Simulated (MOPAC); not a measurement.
C2H6Cl2Si2: single-point calculation

C2H6Cl2Si2, SMILES Cl[Si]1(Cl)CC[SiH2]1, computed with PM6-DH2, closed shell, dispersion DH2, COSMO solvent acetone (MOPAC 23.2.5).

The atoms were displaced at random from an optimised geometry.

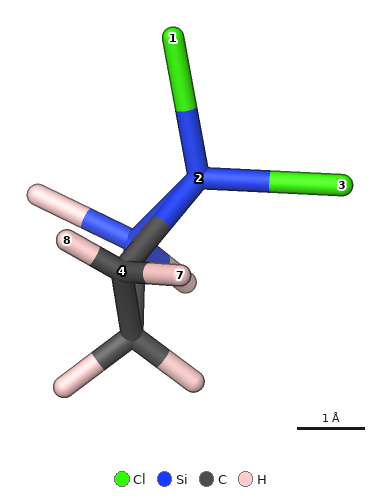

The structure as given in the input (stick view, seen at an oblique angle; atoms are numbered from 1 in the order of the input).

## The input (job.py)
```python
from ase.calculators.mopac import MOPAC
from ase.io import read

molecule = read("mol.xyz")
pm = MOPAC(label="job", method="PM6-DH2", task="1SCF GRADIENTS BONDS EPS=20.5 XYZ THREADS=1 AUX(PRECISION=6)")
molecule.calc = pm
epot = molecule.get_potential_energy()
print("E =", round(epot, 6), "eV")
```

## File mol.xyz
```
12

Cl     0.504080    -3.089468    -1.180318
Si     0.519617    -1.233477     0.065300
Cl     2.240511    -1.601275     1.327314
C      0.484968     0.520606    -1.053684
C     -0.069494     1.272157     0.075343
Si    -1.175896    -0.292997     0.811661
H      1.716047     0.489576    -1.085647
H     -0.056183     0.281832    -1.800001
H     -0.803863     2.240601    -0.330995
H      0.525637     1.695447     0.984398
H     -2.549536    -0.683781    -0.041273
H     -1.421527    -0.048068     2.345139
```

Launch command:
```bash
export ASE_MOPAC_COMMAND="mopac PREFIX.mop > /dev/null 2>&1"
python job.py
```

## Output
```
E = -1.483768 eV
```

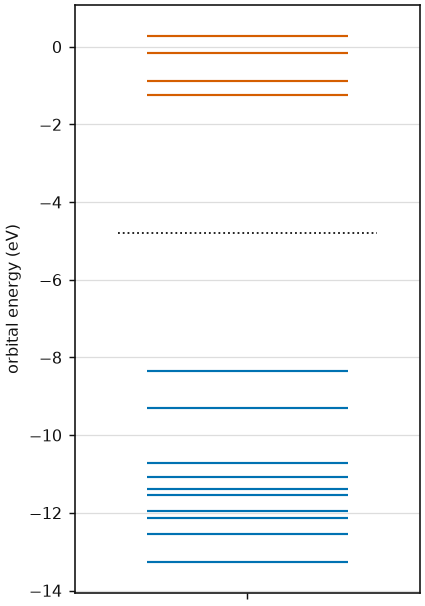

Orbital energies near the frontier; the dotted line parts filled from empty levels, and levels within 0.02 eV of each other stand side by side. Highest filled −8.35 eV, lowest empty −1.24 eV, 7.11 eV apart.

## Results in brief

```tsv
quantity	value
outcome	converged
total energy	−36.098159 hartree
dispersion energy	−0.002016 hartree
heat of formation	−34.22 kcal/mol
basis functions	50
largest force	7.662 eV/Å
HOMO	−8.35 eV
LUMO	−1.25 eV
dipole moment	6.11 D
hardware	1 thread of Arm Neoverse N1, 98 GiB of memory available, shared host
wall time	0.95 s
peak memory	0.079 GiB
```

## Notes

MOPAC's energies along a path are heats of formation.
